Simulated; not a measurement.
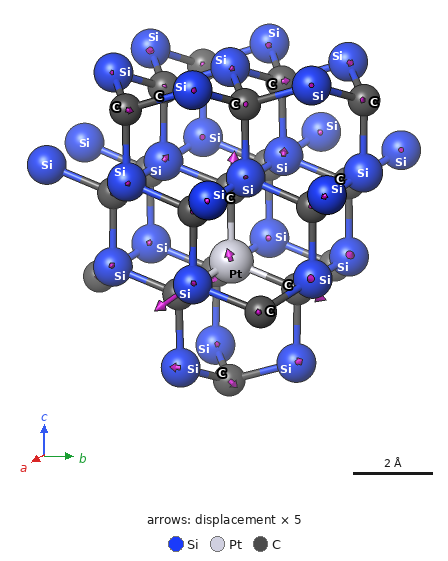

A relaxation of a defect cell of composition Si$_{47}$PtC$_{48}$ (cell charge −1). The starting structure is drawn; purple arrows show the displacements, magnified 5 times.

A ball-and-stick model of the atoms within 5.0 Å of the atom that moves most (axes of the cell of the calculation (origin shifted)), seen slightly off an axis.

These are results of DFT, PBEsol, PAW, plane waves, not measurements. Settings: plane-wave cutoff 420 eV; k-point mesh 1 × 1 × 1; mesh shifted by (0.25, 0.25, 0.25); collinear spin; atoms relaxed in a fixed cell; force threshold 0.03 eV/Å; at most 80 steps.

What did the optimiser do to the structure, and how much energy did it gain?

A C atom moves most: 0.20 Å roughly along +c. By element the largest moves are C 0.20 Å, Pt 0.07 Å, Si 0.06 Å. The cell stays as it was. Some distances before and after: C–Pt 1.882 → 2.089 Å, C–Pt 1.904 → 2.076 Å, C–Pt 1.897 → 2.030 Å, C–Si 1.927 → 1.842 Å. Bond angles that change, for instance: Si–C–Pt 110.1° → 102.7°, Si–C–Pt 111.0° → 103.9°, Si–C–Pt 110.3° → 103.9°. Over 4 geometry steps the energy falls by 2.861 eV per cell of the calculation. The largest force component goes from 4.6 to 0.011 eV/Å. The program noted that the starting moments weren't kept.

Limits of the set-up: the cell is charged, on a uniform background, and energies carry no finite-size correction.

The PBEsol relaxation behind this (96 atoms in its input) took 5.7 s (wall time) on one NVIDIA GB200 GPU, with 8 threads of Arm Neoverse V2. Launch command: `dft run in.yaml --threads 8 --pin off --max-ram 118750MiB --runs-dir r --events-out ev --progress --plain --backend cuda --devices 0, --max-vram 170GiB`. The host was shared with other jobs. The program was a development build.
